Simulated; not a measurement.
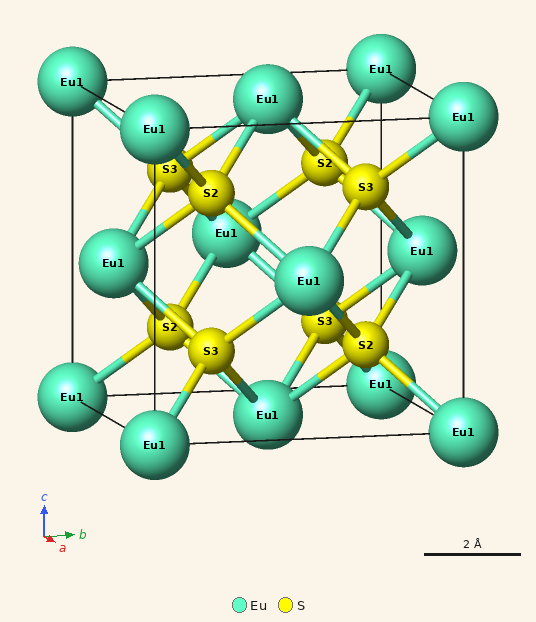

*The input geometry (ball-and-stick view of the cell 4 times as large as that of the calculation, set on its symmetry axes, seen slightly off an axis; atoms are numbered from 1 in the order of the input). An atom can appear more than once, as a periodic image.*

Near neighbours in the periodic cell (some may lie outside the picture): Eu has 8 S at 2.91 Å; S has 4 Eu at 2.91 Å.

# Single-point calculation of EuS2 (part 1 of 2)

- system: EuS2 (Fm-3m, 3 atoms in the cell)
- method: DFT PBE+U, scalar-relativistic, plane waves, PAW, Ueff = 6 eV on Eu f, spin-polarised

The structure was built on a prototype by a generator; it need not be a known phase. It belongs to a series of runs on one base structure; here: from atoms, default search. Figures and captions count atoms from 1; the log counts them from 0 in places.

Input
```yaml
crystal:
  lattice:
    - [0.0, 3.3588959891, 3.3588959891]
    - [3.3588959891, 0.0, 3.3588959891]
    - [3.3588959891, 3.3588959891, 0.0]
  atoms:
    - { symbol: Eu, position: [0.0, 0.0, 0.0], spin: 7.07 }
    - { symbol: S, position: [0.25, 0.25, 0.25] }
    - { symbol: S, position: [0.75, 0.75, 0.75] }
basis:
  ecutwfc: 420
  ecutrho_ratio: 4
kpoints:
  mp_grid: { grid: [4, 4, 4] }
hamiltonian:
  xc: pbe
  hubbard: { sites: [{ species: Eu, l: f, u_eff: 6.0 }] }
scf:
  occupations: { method: gaussian, width: 0.05 }
output:
  forces: true
  stress: true
  eigenvalues: true
  populations: true
  hubbard: { sites: [{ species: Eu, l: f }] }
magnetization:
  spin_polarized: true
```

Hardware: 2 threads of Arm Neoverse V2, 24 GiB of memory available, shared host.

Command:
```bash
dft run input.yaml --threads 2 --pin off --max-ram 2662MiB --backend cpu --events-out ev --progress --plain --runs-dir out
```

What the program printed
```
Eu: projections on atomic orbitals take those of the free atom [Kr 4d10] 4f7 5s2 5p6 5d0 6s2, of charge +0.00 (hamiltonian.pseudopotentials.projection_atoms); the dataset's partial waves leave at most 1.0e-3 of an orbital's norm unspanned inside its sphere
S: projections on atomic orbitals take those of the free atom [Ne] 3s2 3p4, of charge +0.00 (hamiltonian.pseudopotentials.projection_atoms); the dataset's partial waves leave at most 1.6e-7 of an orbital's norm unspanned inside its sphere
Engine: dft, aarch64-unknown-linux-gnu
Pseudopotentials: kind: paw
Pseudopotential: Eu, paw, valence charge 17, recommended cutoff 420 eV (normal), Eu.paw
Pseudopotential: S, paw, valence charge 6, recommended cutoff 420 eV (normal), S.paw
Functional definition: PBE
  parameter kappa = 0.804
  parameter beta = 0.06672455060314922
  exchange = pbe_x(kappa = kappa, mu = beta*pi^2/3)
  correlation = pbe_c(beta = beta)
Crystal: 3 atoms, lattice volume = 75.791 Å³
Basis set: ecut = 420 eV, 1459 PW (Γ), exchange–correlation on 64×64×64 points (8 copies of the dense FFT grid, shifted against one another)
Bands: 26, of which v1, the nominal top of the filled ones, is band 15 counted from 1 (14 counted from 0)
Symmetry: 48 space group operations
Space group: Fm-3m (ITA 225), of the structure as read, at distance tolerance 4.2e-5 Å
Magnetic group: BNS 225.116 (UNI 1618), of the structure as read, at distance tolerance 4.2e-5 Å
k-points: 8 of 64
Non-local potential: Eu, projectors of the file, l = 0: 3, l = 1: 2, l = 2: 2, l = 3: 3
Non-local potential: S, projectors of the file, l = 0: 2, l = 1: 2, l = 2: 2
PAW form: soft (Blöchl's): semilocal exchange-correlation on the pseudo side does not see the compensation charge
PAW one-centre angular grid: Eu, 590 points (default); XC on 64 Gauss nodes
PAW one-centre angular grid: S, 110 points (default); XC on 64 Gauss nodes
Initial density: superposition of atomic densities (chi_scale 0.1, normalization cell)
Initial wavefunctions: pseudopotential atomic-orbital guess
Functional: x = pbe(κ = 0.804, μ = 0.2195149727645171), c = pbe(β = 0.06672455060314922)
SCF iter   1: F=—  HF=-10571.911093 eV  |F-HF|=—  |Δ(HF+E_count)|=         —  Δρ=3.26e-2 (↑3.26e-2 ↓2.73e-2)  dr2=9.93e-1  dr2_m=3.97e-1  M=6.617 μB ∫|m|=6.855 μB  β_m=0.30  ethr=3.10e-3  ⟨swp⟩=6.0  Hψ=1995  notcnv=0  defer=3
preconditioner: auto → none  [insulator: Δε(μ)=0.116 eV  Ē_g=13.567 eV  σ=0.050 eV  W_gap=0.89  n_scr=14 (ndim 8)  ℏωp=22.2 eV  f_vac=0.004  D(μ)=2.94/eV (n_scr^D=26)  ε∞_Penn≈3.7]
SCF iter   2: F=—  HF=-10572.341906 eV  |F-HF|=—  |Δ(HF+E_count)|=   4.31e-1  Δρ=1.85e-2 (↑1.85e-2 ↓1.73e-2)  dr2=1.83e-1  dr2_m=1.87e-1  M=6.547 μB ∫|m|=6.846 μB  β_m=0.42  ethr=3.10e-3  ⟨swp⟩=3.3  Hψ=892  notcnv=0
SCF iter   3: F=—  HF=-10572.649430 eV  |F-HF|=—  |Δ(HF+E_count)|=   3.08e-1  Δρ=1.19e-2 (↑1.19e-2 ↓7.96e-3)  dr2=9.87e-2  dr2_m=4.79e-2  M=6.546 μB ∫|m|=6.959 μB  β_m=0.48  ethr=6.30e-4  ⟨swp⟩=2.6  Hψ=807  notcnv=0
SCF iter   4: F=—  HF=-10572.876487 eV  |F-HF|=—  |Δ(HF+E_count)|=   2.27e-1  Δρ=5.55e-3 (↑5.55e-3 ↓2.23e-3)  dr2=9.75e-3  dr2_m=8.78e-3  M=6.447 μB ∫|m|=7.094 μB  β_m=0.61  ethr=3.40e-4  ⟨swp⟩=3.5  Hψ=951  notcnv=0
SCF iter   5: F=—  HF=-10572.921751 eV  |F-HF|=—  |Δ(HF+E_count)|=   4.53e-2  Δρ=3.65e-3 (↑3.65e-3 ↓1.55e-3)  dr2=4.83e-3  dr2_m=4.09e-3  M=6.363 μB ∫|m|=7.191 μB  β_m=0.80  ethr=3.36e-5  ⟨swp⟩=2.5  Hψ=939  notcnv=0
SCF iter   6: F=—  HF=-10572.931999 eV  |F-HF|=—  |Δ(HF+E_count)|=   1.02e-2  Δρ=1.20e-3 (↑1.20e-3 ↓5.84e-4)  dr2=8.26e-4  dr2_m=4.48e-4  M=6.267 μB ∫|m|=7.300 μB  β_m=0.90  ethr=1.66e-5  ⟨swp⟩=2.9  Hψ=944  notcnv=0
SCF iter   7: F=—  HF=-10572.931207 eV  |F-HF|=—  |Δ(HF+E_count)|=   7.92e-4  Δρ=4.04e-4 (↑4.04e-4 ↓2.92e-4)  dr2=1.00e-4  dr2_m=6.52e-5  M=6.203 μB ∫|m|=7.359 μB  β_m=0.93  ethr=2.85e-6  ⟨swp⟩=2.5  Hψ=825  notcnv=0
SCF iter   8: F=—  HF=-10571.732472 eV  |F-HF|=—  |Δ(HF+E_count)|=         —  Δρ=5.96e-2 (↑5.96e-2 ↓7.27e-3)  dr2=2.55e0  dr2_m=7.33e-1  M=5.708 μB ∫|m|=6.587 μB  β_m=0.93  ethr=3.46e-7  ⟨swp⟩=2.1  Hψ=586  notcnv=0
Mixer restart at iter 8: flushing history
SCF iter   9: F=—  HF=-10576.073172 eV  |F-HF|=—  |Δ(HF+E_count)|=    4.34e0  Δρ=6.48e-2 (↑6.48e-2 ↓2.35e-2)  dr2=7.41e0  dr2_m=4.78e-1  M=6.135 μB ∫|m|=6.930 μB  β_m=0.64  ethr=3.46e-7  ⟨swp⟩=8.7  Hψ=2674  notcnv=0  recentre
SCF iter  10: F=—  HF=-10572.282046 eV  |F-HF|=—  |Δ(HF+E_count)|=    3.79e0  Δρ=3.49e-2 (↑3.49e-2 ↓3.13e-3)  dr2=1.12e0  dr2_m=2.27e-1  M=5.818 μB ∫|m|=6.322 μB  β_m=0.70  ethr=3.46e-7  ⟨swp⟩=5.6  Hψ=2014  notcnv=1
SCF iter  11: F=—  HF=-10572.602544 eV  |F-HF|=—  |Δ(HF+E_count)|=   3.20e-1  Δρ=3.68e-3 (↑3.68e-3 ↓2.56e-3)  dr2=2.04e-2  dr2_m=5.94e-4  M=5.886 μB ∫|m|=6.255 μB  β_m=0.61  ethr=3.46e-7  ⟨swp⟩=5.1  Hψ=1937  notcnv=1
SCF iter  12: F=—  HF=-10572.685957 eV  |F-HF|=—  |Δ(HF+E_count)|=   8.34e-2  Δρ=8.10e-3 (↑8.10e-3 ↓2.52e-3)  dr2=4.23e-2  dr2_m=1.76e-2  M=6.019 μB ∫|m|=6.276 μB  β_m=0.81  ethr=3.46e-7  ⟨swp⟩=3.1  Hψ=1238  notcnv=0  recentre
SCF iter  13: F=—  HF=-10572.705956 eV  |F-HF|=—  |Δ(HF+E_count)|=   2.00e-2  Δρ=1.47e-3 (↑7.87e-4 ↓1.47e-3)  dr2=9.91e-4  dr2_m=6.52e-4  M=6.054 μB ∫|m|=6.298 μB  β_m=0.90  ethr=3.46e-7  ⟨swp⟩=4.2  Hψ=1406  notcnv=0
SCF iter  14: F=—  HF=-10572.714709 eV  |F-HF|=—  |Δ(HF+E_count)|=   8.75e-3  Δρ=3.95e-3 (↑3.95e-3 ↓3.46e-4)  dr2=1.11e-2  dr2_m=3.04e-3  M=6.100 μB ∫|m|=6.276 μB  β_m=0.94  ethr=3.46e-7  ⟨swp⟩=3.2  Hψ=1162  notcnv=0  recentre
SCF iter  15: F=—  HF=-10572.717213 eV  |F-HF|=—  |Δ(HF+E_count)|=   2.50e-3  Δρ=5.19e-4 (↑5.19e-4 ↓3.78e-4)  dr2=8.67e-5  dr2_m=1.24e-4  M=6.118 μB ∫|m|=6.265 μB  β_m=0.94  ethr=3.46e-7  ⟨swp⟩=3.1  Hψ=1100  notcnv=0
SCF iter  16: F=—  HF=-10572.715822 eV  |F-HF|=—  |Δ(HF+E_count)|=   1.39e-3  Δρ=4.04e-4 (↑4.04e-4 ↓1.23e-4)  dr2=1.27e-4  dr2_m=3.38e-5  M=6.117 μB ∫|m|=6.261 μB  β_m=0.97  ethr=2.99e-7  ⟨swp⟩=2.1  Hψ=787  notcnv=0
the search's bands could not separate two orbital orders of the open f shells, so an SCF was run in each to a loose threshold (38 iterations in all; the second only if the first converged). The order that converged lower by more than 1 meV is used, otherwise the one that the bands rank lower
Initial density: handed on by an earlier stage of this run
iter 1 solved again at ethr=1.58e-6 eV; its pass at ethr=3.45e-6 eV (dr2=4.58e-4 eV) is discarded
```

Timing: the PBE+U single point behind this (3 atoms in its input) needed 20 s of wall time on 2 threads of Arm Neoverse V2. The machine was shared, so the time is rough. The program was a development build.
